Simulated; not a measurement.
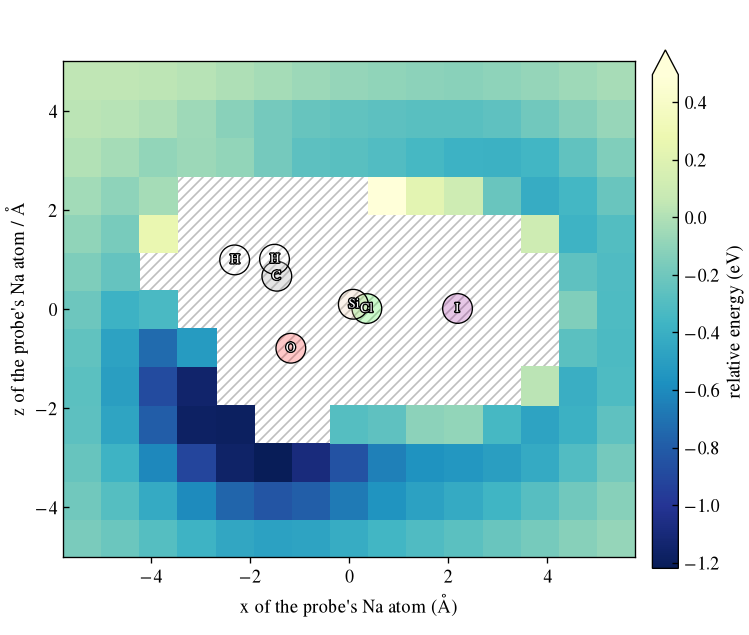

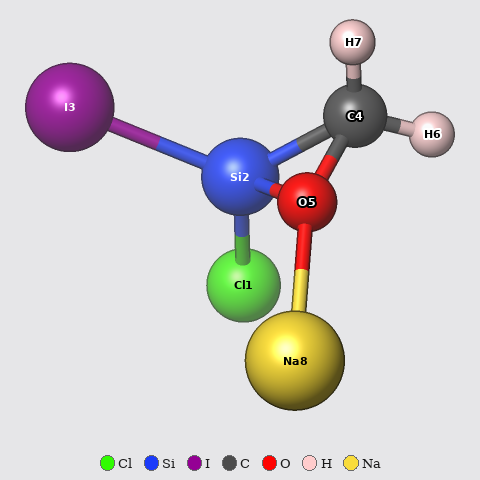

Energy landscape of CH₂ClIOSi (SMILES Cl[Si]1(I)CO1) with the probe Na+. 
- The probe is moved over the plane through the molecule's long axis and the normal of its main plane.
- Coordinates scanned: (1) x of the probe's Na atom; (2) z of the probe's Na atom.
- Nothing is relaxed (molecule and probe rigid).
- The scan uses a 15 × 13 grid. At 54 points there is no value (left out of the scan, as a rule where atoms come close).
- Points are written as (first, second).
- Energies are in eV, from molecule and probe far apart, each relaxed in its own basis (no counterpoise correction).
- Energies and slopes of some neighbouring points disagree (a jump in structure or state, or too coarse a mesh).
- Theory: RKS PBE0-D4/def2-SVP.

The picture shows one coloured cell a grid point, labelled circles for the molecule's atoms, projected on the plane, one colour for all values above the top of the scale, hatched blanks where no value was computed. The second picture is the structure at the lowest point.

### What does the map say about the system?

The lowest grid point is at (−1.54 Å, −3.08 Å) [nearest 1 O at 2.38 Å], −1.22 eV from molecule and probe far apart, each relaxed in its own basis (no counterpoise correction). The highest grid point, (0.77 Å, 2.31 Å) [nearest 1 Si at 2.32 Å], lies 1.72 eV above the lowest.

The input of one point:

```yaml
crystal:
  periodic: [false, false, false]
  atoms:
    - { symbol: Cl, position_ang: [0.358964, -2.123176, 0.011534] }
    - { symbol: Si, position_ang: [0.085122, -0.103763, 0.09906] }
    - { symbol: I, position_ang: [2.188552, 1.061492, 0.013401] }
    - { symbol: C, position_ang: [-1.457562, 0.646623, 0.664102] }
    - { symbol: O, position_ang: [-1.175077, 0.518824, -0.788097] }
    - { symbol: H, position_ang: [-2.309207, 0.036043, 0.993907] }
    - { symbol: H, position_ang: [-1.504693, 1.688743, 1.008107] }
    - { symbol: Na, position_ang: [-1.54, 0.0, -3.08] }
total_charge: 1
basis:
  gaussian: { orbitals: def2-SVP }
hamiltonian:
  xc: pbe0
  dispersion: d4
output:
  forces: true
```

The whole map (141 points run) took 37 min on 1 thread of Arm Neoverse N1 (shared host).
